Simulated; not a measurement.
```xyz
6
charge -1, multiplicity 1
C     0.3735    0.1720    0.1794
Si   -0.8705   -0.1181   -0.9291
Si    1.7623    0.6806    1.0824
H    -0.8883   -1.2186   -1.9422
H    -2.1933    0.5799   -0.9485
H     1.5388   -0.1825    2.3509
```

What structure does this define?

It has 6 atoms: 1 carbon, 3 hydrogen and 2 silicon (CH3Si2(-)). Coordination, clear cases only: 1 Si trigonal planar; 1 Si bent.

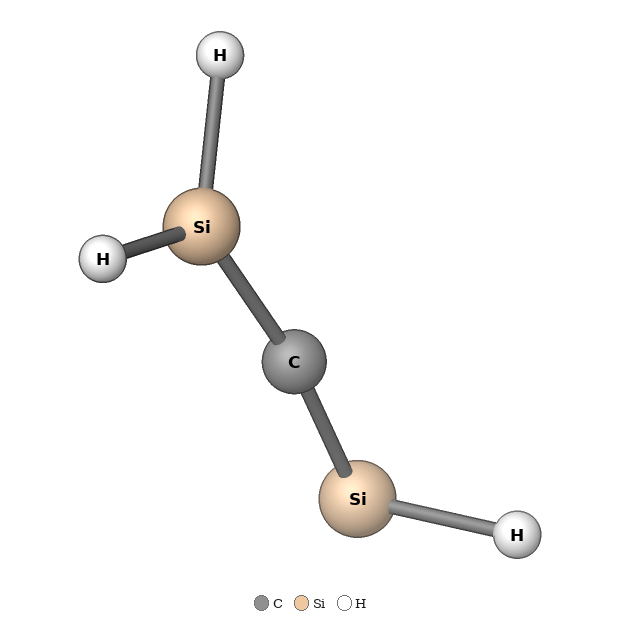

Simulated data, not a measurement (program: the program).

Time and hardware: the r2SCAN-D4/def2-TZVPPD run behind this (6 atoms in its input) took 1.6 s of wall time on 2 threads of Intel Xeon 6975P-C. The host was shared with other jobs. The program was a development build.
